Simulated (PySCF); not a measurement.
**NMR shielding calculation, with input and output: C₃H₁₄GaNSi₂**

- system: C₃H₁₄GaNSi₂
- method: GIAO PBE0/6-31G* NMR shielding, non-relativistic, gas phase (PySCF 2.14.0)

The geometry comes from this level: GFN2-xTB. Figures and captions count atoms from 1; the log counts them from 0 in places.

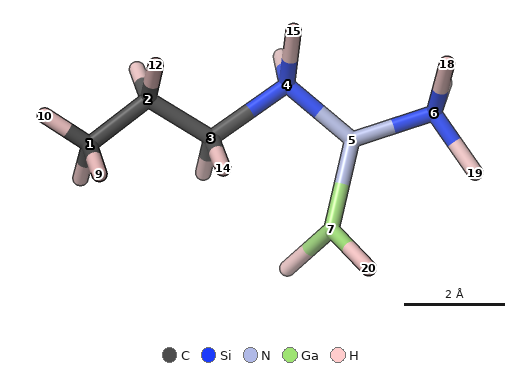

The structure (stick view, seen on its broad side; atoms are numbered from 1 in the order of the input). Sticks mark near contacts. Bond lengths as drawn: C–C 1.52 Å, C–H 1.09 to 1.11 Å, C–Si 1.90 Å, Ga–H 1.56 Å, Ga–N 1.87 Å, H–Si 1.47 Å and N–Si 1.73 to 1.74 Å.

Input file
```
{"job": {"xc": "PBE0", "basis": "6-31G*", "kind": "nmr", "pop": false}, "charge": 0, "multiplicity": 1}
C     -3.306990    -0.229993    -1.022243
C     -2.264463    -0.503370     0.056280
C     -0.902192     0.066499    -0.299221
Si     0.454482    -0.227730     1.004917
N      1.913326     0.178676     0.170624
Si     3.469918    -0.079549     0.896737
Ga     1.743172     0.953244    -1.525509
H     -3.422363     0.841061    -1.177399
H     -3.003824    -0.680192    -1.966031
H     -4.273089    -0.642512    -0.739712
H     -2.592622    -0.062597     1.000037
H     -2.175791    -1.580560     0.211833
H     -0.997302     1.145548    -0.471776
H     -0.558082    -0.372949    -1.253582
H      0.472745    -1.640359     1.417204
H      0.220381     0.624940     2.181542
H      3.557582     0.714023     2.129634
H      3.634850    -1.501542     1.215700
H      4.462145     0.373251    -0.095172
H      2.623845     0.375186    -2.681831
H      0.935353     2.265866    -1.771734
```

The first line tells a small driver script what to run in PySCF; the rest is the geometry in Å.

Machine: 1 CPU thread, shared host.

Run as:
```bash
OMP_NUM_THREADS=1 python <driver script> task.json out
```

What the program printed
```
coarse grid: 75512 points
cycle   1  E = -2680.2256077045  dE = -1.655e-01  |g| = 7.417e-01  |ddm| = 3.965e+00
cycle   2  E = -2680.0684225563  dE =  1.572e-01  |g| = 1.128e+00  |ddm| = 1.500e+00
cycle   3  E = -2680.3245837021  dE = -2.562e-01  |g| = 1.700e-01  |ddm| = 1.034e+00
cycle   4  E = -2680.3313673981  dE = -6.784e-03  |g| = 3.866e-02  |ddm| = 1.808e-01
cycle   5  E = -2680.3316369900  dE = -2.696e-04  |g| = 8.123e-03  |ddm| = 3.439e-02
cycle   6  E = -2680.3316527942  dE = -1.580e-05  |g| = 2.063e-03  |ddm| = 9.579e-03
cycle   7  E = -2680.3316538042  dE = -1.010e-06  |g| = 3.470e-04  |ddm| = 2.100e-03
final grid: 156968 points
cycle   8  E = -2680.3317323719  dE = -5.896e-08  |g| = 3.928e-04  |ddm| = 1.775e-03
cycle   9  E = -2680.3317323349  dE =  3.696e-08  |g| = 5.700e-04  |ddm| = 8.769e-04
cycle  10  E = -2680.3317324090  dE = -7.412e-08  |g| = 9.046e-05  |ddm| = 5.229e-04
cycle  11  E = -2680.3317324108  dE = -1.805e-09  |g| = 1.254e-05  |ddm| = 7.620e-05
cycle  12  E = -2680.3317324108  dE = -2.910e-11  |g| = 2.768e-06  |ddm| = 1.754e-05
```

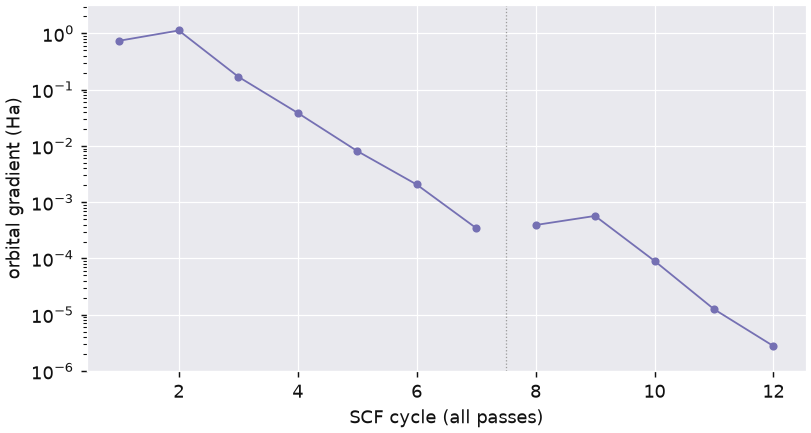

Convergence of the self-consistent field: orbital gradient against the SCF cycle. The dotted line marks the change from a coarse to the final integration grid. The first 7 cycles use a coarse grid, the final grid takes over at cycle 8, and the field converges after 12 cycles in all.

```
converged SCF energy = -2680.3317324108

GIAO shielding tensors (ppm)
atom      isotropic    diamagn.    paramagn.     s11        s22        s33       span
  0 C      176.489     246.656     -70.167    163.377    169.910    196.181     32.804
  1 C      176.068     243.490     -67.423    167.428    176.013    184.762     17.334
  2 C      169.491     252.523     -83.032    143.989    168.798    195.687     51.698
  3 Si     422.797     884.415    -461.617    387.652    405.315    475.425     87.773
  4 N      227.651     315.117     -87.465    160.063    242.853    280.038    119.975
  5 Si     445.629     881.408    -435.780    404.413    431.313    501.160     96.746
  6 Ga    1512.380    2644.118   -1131.738   1442.923   1494.884   1599.334    156.411
  7 H       31.356      29.743       1.613     27.502     30.015     36.551      9.049
  8 H       31.409      29.838       1.570     27.542     30.216     36.468      8.925
  9 H       31.073      28.729       2.344     26.353     28.400     38.466     12.113
 10 H       30.737      31.091      -0.355     24.921     31.009     36.280     11.359
 11 H       30.692      31.255      -0.564     25.043     31.106     35.927     10.884
 12 H       30.501      34.681      -4.181     25.802     31.978     33.722      7.920
 13 H       32.187      35.517      -3.330     26.860     32.856     36.844      9.984
 14 H       27.190      32.510      -5.320     23.275     26.353     31.940      8.666
 15 H       26.946      32.205      -5.259     23.258     25.697     31.884      8.627
 16 H       27.323      28.661      -1.339     23.367     25.452     33.149      9.783
 17 H       27.150      29.104      -1.954     23.357     25.157     32.934      9.578
 18 H       27.272      28.418      -1.146     23.054     26.057     32.704      9.650
 19 H       25.755      29.330      -3.575     19.520     20.668     37.076     17.556
 20 H       25.645      30.235      -4.590     18.831     22.173     35.931     17.100
```

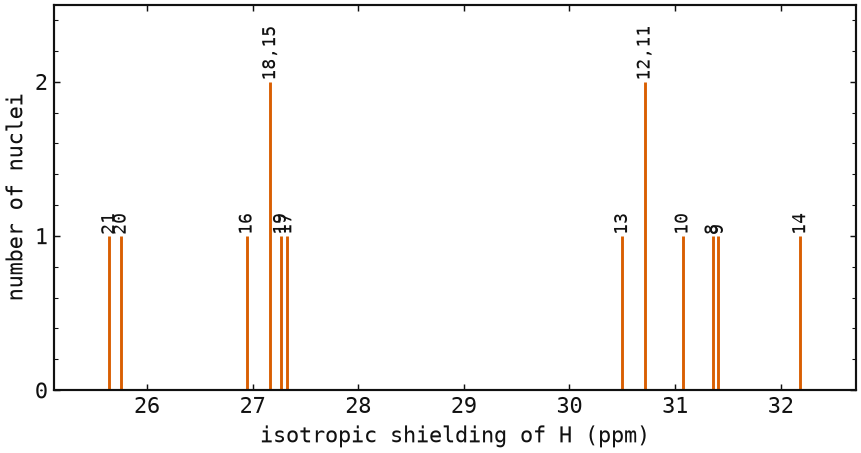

Isotropic shieldings of the hydrogen nuclei in this fixed geometry, labelled by atom number; shielding grows to the right, so chemical shift grows to the left. The least shielded is H21 (25.6 ppm), the most shielded H14 (32.2 ppm).

Results in brief

```json
{"quantity": "outcome", "value": "converged"}
{"quantity": "total energy", "value": "−2680.331732 hartree"}
{"quantity": "HOMO", "value": "−6.98 eV"}
{"quantity": "LUMO", "value": "−1.26 eV"}
{"quantity": "dipole moment", "value": "1.07 D"}
{"quantity": "isotropic shielding, C", "value": "169.5 to 176.5 ppm"}
{"quantity": "isotropic shielding, Si", "value": "422.8 to 445.6 ppm"}
{"quantity": "isotropic shielding, N", "value": "227.7 ppm"}
{"quantity": "isotropic shielding, Ga", "value": "1512.4 ppm"}
{"quantity": "isotropic shielding, H", "value": "25.6 to 32.2 ppm"}
{"quantity": "wall time", "value": "36 s"}
{"quantity": "peak memory", "value": "0.88 GiB"}
```

Notes

Spin–orbit coupling is left out, which matters for the heavy atoms.

Hardware used: one thread of Intel Xeon Platinum 8259CL. The machine was shared with other jobs.
